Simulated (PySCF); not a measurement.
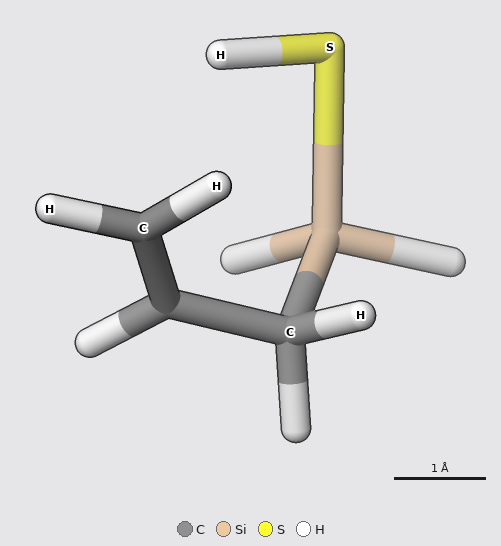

Fig. 1: The input geometry (stick view, seen at a tilt).

**Run report: C₃H₈SSi, core-level calculation**

The run: core-level calculation of C₃H₈SSi, SMILES C=CC[SiH2]S. Method and program: delta-SCF UKS SCAN, def2-TZVP on the ionised atom, pcseg-1 elsewhere, spin-free X2C (PySCF 2.14.0).

Figures and captions count atoms from 1; the log counts them from 0 in places.

## The program's output
```
ground state, core basis on atom 0 (C), 135 functions
  cycle   1  E = -808.24327755  |g| = 4.72e-01
  cycle   2  E = -808.19955064  |g| = 6.07e-01
  cycle   3  E = -808.30807492  |g| = 4.30e-02
  cycle   4  E = -808.30860354  |g| = 2.16e-02
  cycle   5  E = -808.30872659  |g| = 1.16e-02
  cycle   6  E = -808.30876092  |g| = 3.50e-03
  cycle   7  E = -808.30876445  |g| = 8.88e-04
  cycle   8  E = -808.30876466  |g| = 2.43e-04
  E(ground) = -808.36034198 Eh
hole in C 1s of atom 0
  cycle   1  E = -797.06390893  |g| = 1.47e+00
  cycle   2  E = -795.32908885  |g| = 1.88e+00
[... 10 cycles left out ...]
  E(ion) = -797.68170505 Eh   <S^2> = 0.7791   hole on atom = 1.000   binding energy = 290.581 eV
ground state, core basis on atom 1 (C), 135 functions
[... 6 cycles left out ...]
  E(ground) = -808.36100544 Eh
hole in C 1s of atom 1
[... 13 cycles left out ...]
  E(ion) = -797.65824735 Eh   <S^2> = 0.8260   hole on atom = 1.000   binding energy = 291.237 eV
ground state, core basis on atom 2 (C), 135 functions
[... 5 cycles left out ...]
  E(ground) = -808.36000927 Eh
hole in C 1s of atom 2
[... 14 cycles left out ...]
  E(ion) = -797.66704934 Eh   <S^2> = 0.7689   hole on atom = 1.000   binding energy = 290.970 eV
ground state, core basis on atom 3 (Si), 137 functions
[... 6 cycles left out ...]
  E(ground) = -808.34734249 Eh
hole in Si 1s of atom 3
[... 11 cycles left out ...]
  E(ion) = -740.33684119 Eh   <S^2> = 0.7525   hole on atom = 1.000   binding energy = 1850.660 eV
hole in Si 2p of atom 3
[... 10 cycles left out ...]
  E(ion) = -804.39682151 Eh   <S^2> = 0.7523   hole on atom = 1.003   binding energy = 107.499 eV
  2p3/2 = 107.266 eV   2p1/2 = 107.878 eV
ground state, core basis on atom 4 (S), 137 functions
[... 6 cycles left out ...]
  E(ground) = -808.36238678 Eh
hole in S 1s of atom 4
[... 11 cycles left out ...]
  E(ion) = -717.18493639 Eh   <S^2> = 0.7512   hole on atom = 1.000   binding energy = 2481.065 eV
hole in S 2p of atom 4
  cycle   1  E = -801.64477459  |g| = 1.46e+00
  cycle   2  E = -800.36719371  |g| = 1.57e+00
  cycle   3  E = -801.71376906  |g| = 7.17e-01
  cycle   4  E = -802.06177317  |g| = 1.27e-01
  cycle   5  E = -802.07051253  |g| = 9.50e-02
  cycle   6  E = -802.07482240  |g| = 4.11e-02
  cycle   7  E = -802.07562739  |g| = 1.60e-02
  cycle   8  E = -802.07578084  |g| = 2.22e-03
  cycle   9  E = -802.07578398  |g| = 1.20e-03
  cycle  10  E = -802.07578531  |g| = 2.71e-04
  E(ion) = -802.12136958 Eh   <S^2> = 0.7532   hole on atom = 1.001   binding energy = 169.827 eV
  2p3/2 = 169.578 eV   2p1/2 = 170.797 eV
```

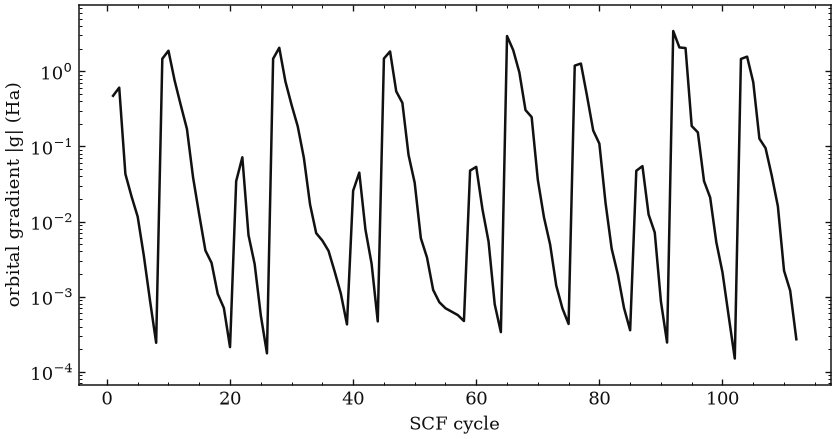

Fig. 2: Convergence of the self-consistent field: orbital gradient |g| against the SCF cycle. All cycles printed in the log are drawn one after another.

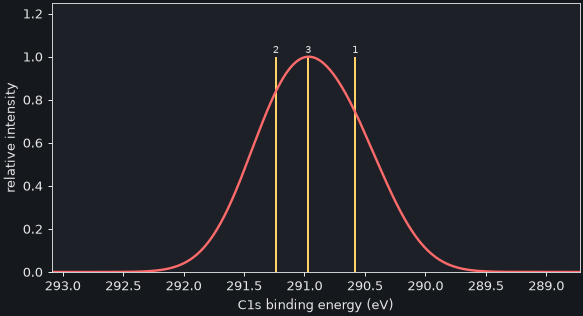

Fig. 3: C1s binding energies by ΔSCF of the atoms computed, labelled by atom number, with a Gaussian envelope of 0.8 eV full width. They run from 290.58 eV (atom 1) to 291.24 eV (atom 2).

This output came from the following input.

## Input
```
{"job": {"kind": "xps", "basis": "def2-TZVP"}, "charge": 0, "multiplicity": 1}
C     -1.152571     1.530203     0.569385
C     -1.173637     0.305974     0.031141
C     -0.420282    -0.875029     0.542879
Si     1.193644    -1.113884    -0.422182
S      2.460425     0.594978    -0.147417
H     -0.597043     1.741793     1.488872
H     -1.703753     2.358224     0.116819
H     -1.745246     0.150033    -0.892787
H     -1.009817    -1.802312     0.441127
H     -0.153261    -0.757117     1.605464
H      1.969501    -2.278910     0.094874
H      0.869723    -1.343206    -1.864136
H      1.467864     1.465386    -0.450089
```

The first line tells a small driver script what to run in PySCF; the rest is the geometry in Å.

Launch command:
```bash
OMP_NUM_THREADS=1 python <driver script> task.json out
```

## Summary

| quantity | value |
| --- | --- |
| outcome | converged |
| hardware | 1 CPU thread, shared host |
| wall time | 71 s |
| peak memory | 0.55 GiB |

Hardware used: one thread of Arm Neoverse N1. The machine was shared with other jobs.
